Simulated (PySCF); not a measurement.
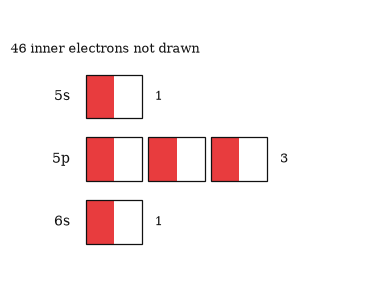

Figure 1. The outer shells of the nominal configuration: a box for each of the 2l + 1 orbitals, shaded by the share of the shell that is filled, with the electron count at the right.

Run report: I²⁺, atomic calculation

I²⁺, configuration 1s2 2s2 2p6 3s2 3p6 3d10 4s2 4p6 4d10 5s1 5p3 6s1, multiplicity 6. Computed at this level: unrestricted M06, x2c-QZVPPall plus 1 even-tempered diffuse shell per l, spin-free X2C-1e, Gaussian nucleus (PySCF).

The program's output (extracts):
```
damping factor = 0
level_shift factor = 0
DIIS = <class 'pyscf.scf.diis.CDIIS'>
diis_start_cycle = 1
diis_space = 10
diis_damp = 0
SCF conv_tol = 1e-09
SCF conv_tol_grad = None
number electrons alpha = 28  beta = 23
XC functionals = M06
    Y. Zhao and D. G. Truhlar.,  Theor. Chem. Acc. 120, 215 (2008)
    Y. Zhao and D. G. Truhlar.,  Theor. Chem. Acc. 120, 215 (2008)
cycle= 1 E= -7113.81455573787  delta_E= -0.0104  |g|= 0.0313  |ddm|= 0.682
cycle= 2 E= -7113.81463276596  delta_E= -7.7e-05  |g|= 0.0159  |ddm|= 0.0568
cycle= 3 E= -7113.81465834972  delta_E= -2.56e-05  |g|= 0.00549  |ddm|= 0.0162
cycle= 4 E= -7113.8146599043  delta_E= -1.55e-06  |g|= 0.000179  |ddm|= 0.00208
cycle= 5 E= -7113.81465991226  delta_E= -7.97e-09  |g|= 1.58e-05  |ddm|= 0.000175
cycle= 6 E= -7113.81465991229  delta_E= -3.18e-11  |g|= 6.43e-07  |ddm|= 1.87e-05
converged SCF energy = -7113.81465991229  <S^2> = 8.7507872  2S+1 = 6.0002624
```

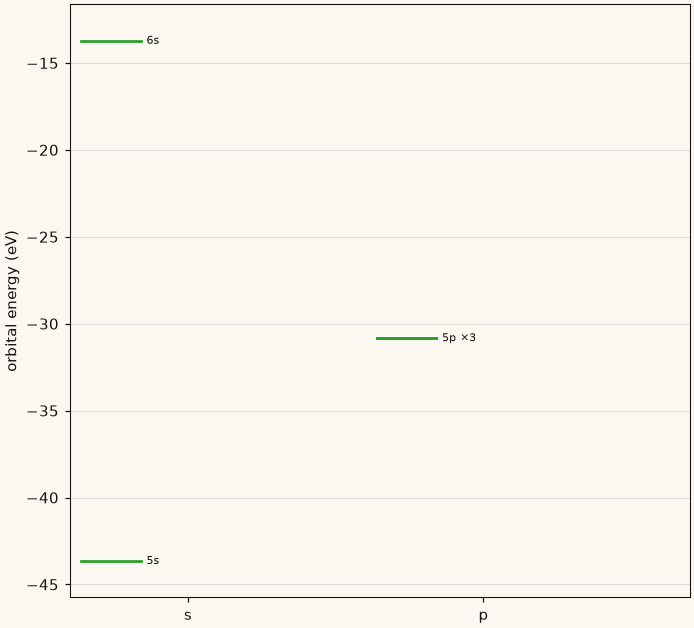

Figure 2. Orbital energies of the mean field, from the top down to −43.7 eV, by angular momentum, α spin at the left of each column and β at the right; ×n counts the orbitals under one label. Empty levels that the record names by l alone aren't drawn. The highest filled orbital is 6s α at −13.7 eV, the lowest empty one s β at −35.0 eV.

Input file:
```python
from pyscf import gto, scf, dft, mp, cc
import basis_set_exchange as bse
mol = gto.M(atom="I 0 0 0", charge=2, spin=5, symmetry="D2h",
            basis=gto.basis.parse(bse.get_basis("x2c-QZVPPall", elements=["I"], fmt="nwchem", augment_diffuse=1)),
            nucmod="G")
mf = dft.UKS(mol, xc="M06").sfx2c1e()
mf.irrep_nelec = {'Ag': (10, 8), 'B1g': (2, 2), 'B2g': (2, 2), 'B3g': (2, 2), 'B1u': (4, 3), 'B2u': (4, 3), 'B3u': (4, 3)}
mf.kernel()
```

The script is an equivalent of what the driver set up; the driver started from orbitals of its own, so the log can be shorter than this script's would be, and it computed the properties (radii, ⟨L²⟩, response) afterwards. It held the occupations shell by shell, which the script's counts by irreducible representation don't always enforce.

Key numbers:

- outcome: converged
- total energy: −7113.8147 hartree
- ⟨S²⟩: 8.751
- SCF iterations: 6
- hardware: 1 CPU thread, shared host
- CPU time: 9.1 s (integrals apart)

Notes:

This is not the ground configuration of the species.
